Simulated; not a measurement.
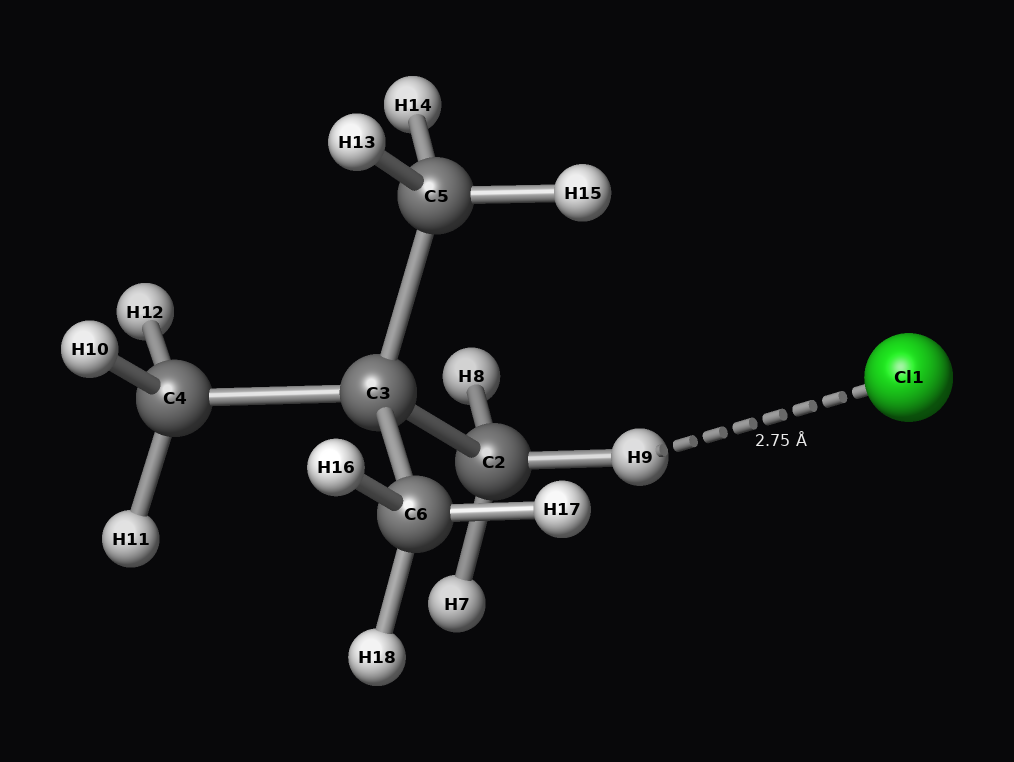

Two molecules or ions; the broken line marks their closest contact (measured against van der Waals radii). State: charge −1, singlet. Computed geometry: PBE0-D4/def2-TZVPD optimisation. No frequency run is at hand to confirm it as a minimum. Program: an electronic-structure code.

**Which two species are they?**

Cl and C5H12 (`CC(C)(C)C.[Cl-]`).

Give the counterpoise-corrected interaction energy (kJ/mol, monomers kept as in the pair) with CCSD(T)/CBS (MP2 limit from def2-TZVPPD and def2-QZVPPD plus CCSD(T) − MP2); B97M-V/def2-TZVPPD; SPW92 (LDA)/def2-SVP; RHF-CCSD(T) (frozen core)/def2-SVP; RHF-MP2 (frozen core)/def2-QZVPPD; RHF-CCSD(T) (frozen core)/def2-TZVPPD; ωB97M-V/def2-TZVPPD.

```json
{"level": "CCSD(T)/CBS (MP2 limit from def2-TZVPPD and def2-QZVPPD plus CCSD(T) − MP2)", "interaction energy (kJ/mol)": "−34.8"}
{"level": "B97M-V/def2-TZVPPD", "interaction energy (kJ/mol)": "−36.5"}
{"level": "SPW92 (LDA)/def2-SVP", "interaction energy (kJ/mol)": "−58.3"}
{"level": "RHF-CCSD(T) (frozen core)/def2-SVP", "interaction energy (kJ/mol)": "−25.6"}
{"level": "RHF-MP2 (frozen core)/def2-QZVPPD", "interaction energy (kJ/mol)": "−34.8"}
{"level": "RHF-CCSD(T) (frozen core)/def2-TZVPPD", "interaction energy (kJ/mol)": "−31.9"}
{"level": "ωB97M-V/def2-TZVPPD", "interaction energy (kJ/mol)": "−34.8"}
```

Run times: 18 of the runs behind this took 1.2 to 19 s of wall time each (median 3.9 s), on 2 threads of AMD EPYC 7R13, plus one NVIDIA H100 GPU for 15 of the runs. The hosts and some GPUs were shared, so the times are rough. The program was a development build.
